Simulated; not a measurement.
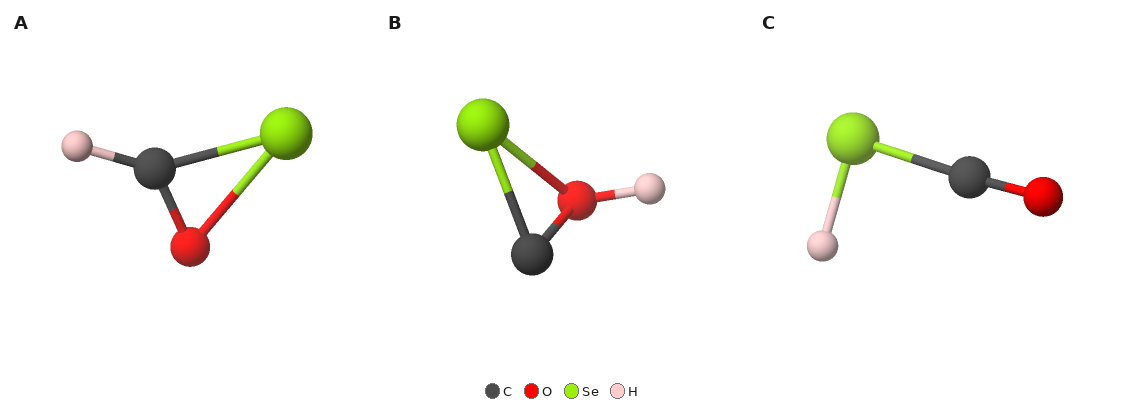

3 stationary structures of one formula. State: charge +1, singlet. Geometries: PBE0-D4/def2-TZVP. Electronic energies: B3LYP-D4/def2-TZVPP, without zero-point energy. No frequency run is at hand to confirm each as a minimum.

> Rank them by energy, lowest first.

C is lowest; A lies 195.4 kJ/mol above it (Cs), B lies 418.1 kJ/mol above it (C1).

Cost: 3 timed runs behind this (B3LYP-D4/def2-TZVPP; inputs of 4 atoms) took 0.9 to 1 s of wall time each, on 2 threads of Intel Xeon Platinum 8488C. The hosts were shared with other jobs. The program was a development build.
